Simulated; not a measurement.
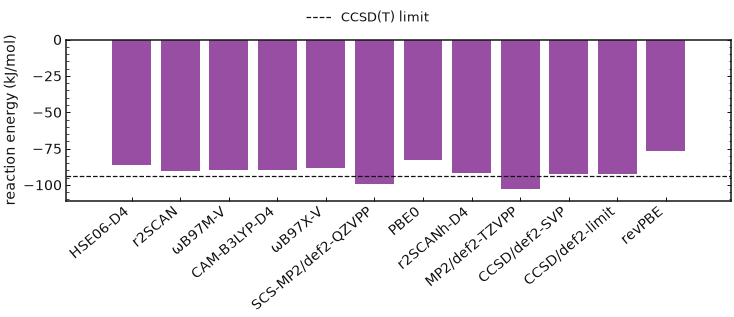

Electronic reaction energy of GaSiH₄Cl ([SiH3][GaH][Cl]) + CH₄Se (C[SeH]) → CH₄ClGaSe (C[Se][GaH][Cl]) + SiH₄ ([SiH4]) (SMILES in brackets) at several levels (functionals in def2-TZVPP unless a basis is named), isolated molecules at PBE0-D4 triple-zeta geometries, minima by their frequencies, no zero-point or thermal terms. The line is frozen-core CCSD(T) at the basis limit (MP2 extrapolated from triple and quadruple zeta, plus CCSD(T) less MP2 in a smaller set). No dispersion term is added to r2SCAN, PBE0 and revPBE. The distance of SCS-MP2/def2-QZVPP, MP2/def2-TZVPP and CCSD/def2-SVP to the limit includes basis error.

Which level comes closest to the line (CCSD(T) limit), and which misses most?

Answer. Closest CCSD/def2-SVP (−92.7 kJ/mol), against −93.9 kJ/mol; farthest revPBE (−76.7 kJ/mol).

What do zero-point energy and temperature add?

Answer. Zero-point change 1.2 kJ/mol; at 298.15 K and 1 bar the CCSD(T) limit plus thermal terms gives an enthalpy of reaction of −92.1 and a free energy of −82.0 kJ/mol (harmonic PBE0-D4 modes, ideal gas).

Known limits of this run: no scalar relativity up to krypton; outer-core shells are correlated without core-valence functions, which makes the correlated values less sure; one conformer of each flexible molecule.
